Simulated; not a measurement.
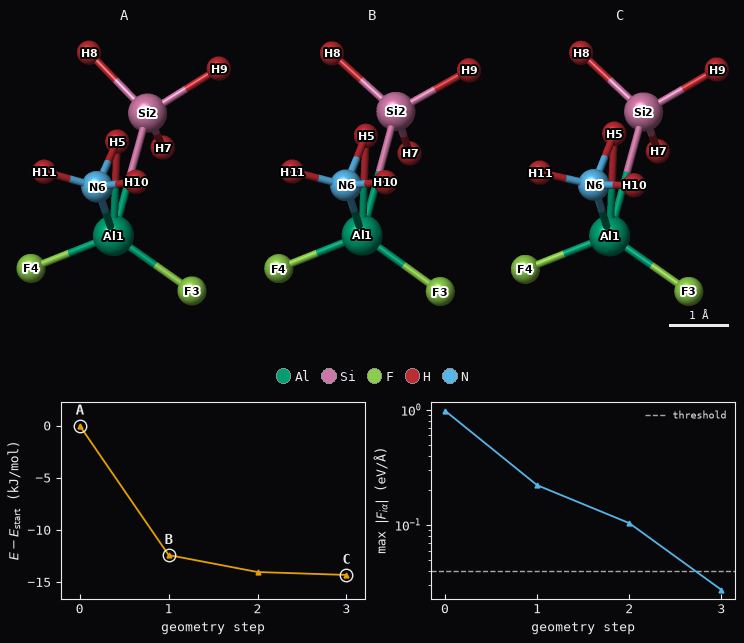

Frames of a constrained relaxation of AlSiNH6F2, marked on the history of the run. A ball-and-stick model, seen from a free direction.

The reaction that was planned forms Al1–N6, Si2–H5 and breaks Al1–Si2, H5–N6 (atoms numbered from 1 in input order).

All numbers below come from RKS PBE0-D4/def2-SVP. Set-up: held fixed: the distance between atoms 1 (Al) and 6 (N), the distance between atoms 2 (Si) and 5 (H), the distance between atoms 1 (Al) and 2 (Si), the distance between atoms 5 (H) and 6 (N), counting from 1; force threshold 0.04 eV/Å; at most 150 steps.

Question: What happens along the run?

Answer: After 3 geometry steps the energy has fallen by 14.3 kJ/mol. Largest force component left free by the constraints: 0.98 eV/Å at the start, 0.027 eV/Å at the end. The largest move after the best rigid fit is that of H5, 0.14 Å. Largest moves by element: H 0.14 Å, N 0.07 Å, F 0.06 Å, Al 0.04 Å, Si 0.02 Å. Among the contacts that change: Al1–H5 1.727 → 1.884 Å, Si2–H7 1.473 → 1.503 Å, Al1–F3 1.653 → 1.666 Å, N6–H10 1.014 → 1.019 Å. Bond angles that change, for instance: H8–Si2–H9 103.8° → 108.0°, Al1–Si2–H7 99.5° → 95.3°, Al1–N6–H10 126.5° → 122.6°. From step 0 to 1: H atoms move most (0.11 Å), energy −12.4 kJ/mol. From step 1 to 3: H10 moves most (0.06 Å), energy −1.91 kJ/mol.

| step | E − E(0), kJ/mol | largest force component, eV/Å |
| --- | --- | --- |
| 0 | 0.00 | 0.9844 |
| 1 | -12.40 | 0.2217 |
| 2 | -14.03 | 0.1038 |
| 3 | -14.31 | 0.0273 |

The PBE0-D4/def2-SVP run behind this (11 atoms in its input) took 5.5 s of wall time on 8 threads of Arm Neoverse V1. Launch command: `dft run in.yaml --threads 8 --pin off --events-out ev --progress --plain --max-ram 19148MiB`. The host was shared, so the time is rough. The program was a development build.
